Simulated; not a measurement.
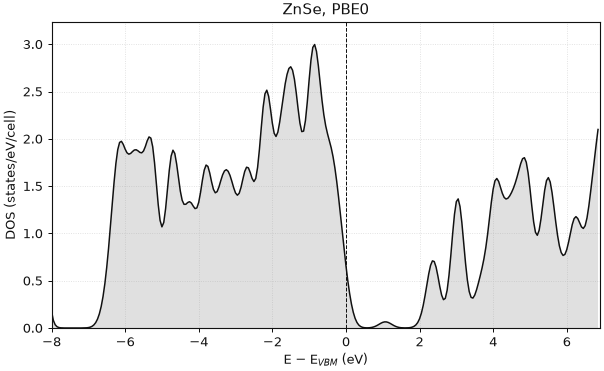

Density of states. Energies are counted from the top of the valence band. The curve is built from the levels of the k mesh with Gaussians 0.4 eV wide, which also blur the band edges.

Input of the run:

```
crystal:
  lattice:
    - [3.7796699664, 0.0, 0.0]
    - [-1.8898349832, 3.2732902088, 0.0]
    - [0.0, 0.0, 6.131899886]
  atoms:
    - { symbol: Zn, position: [0.0, 0.0, 0.0] }
    - { symbol: Zn, position: [0.0, 0.0, 0.5] }
    - { symbol: Se, position: [0.3333333333, 0.6666666667, 0.25] }
    - { symbol: Se, position: [0.6666666667, 0.3333333333, 0.75] }
kpoints:
  mp_grid: { grid: [6, 6, 4] }
  band_path:
    path:
      - [0.0, 0.0, 0.0]
      - [0.5, 0.0, 0.0]
      - [0.3333333333, 0.3333333333, 0.0]
      - [0.0, 0.0, 0.5]
      - [0.5, 0.0, 0.5]
      - [0.3333333333, 0.3333333333, 0.5]
      - [0.2, 0.0, 0.0]
    npoints: 1
hamiltonian:
  xc: pbe0
scf:
  occupations: { method: fixed }
  n_extra_bands: 5
output:
  forces: true
  stress: true
  eigenvalues: true
  write_density: true
  write_potential: true
  elf: true
  volumetric_format: npy
```

Run as:
```bash
dft run input.yaml --threads 2 --pin off --max-ram 2211MiB --backend cpu --events-out ev --progress --plain --runs-dir out
```

> Is there a gap at the Fermi level, and how wide?

There is a gap; over the k points computed it is 1.07 eV (indirect; the smallest direct gap is 2.34 eV).

> How wide is the upper valence band?

The upper group of valence states starts about 6.6 eV under the valence-band top, with a gap beneath it; it holds about 12 electrons a cell.

The PBE0 single point behind this (4 atoms in its input) took 4.9 min (wall time) on 2 threads of Arm Neoverse N1, with a peak memory of 2 GiB. The host was shared with other jobs. The program was a development build.
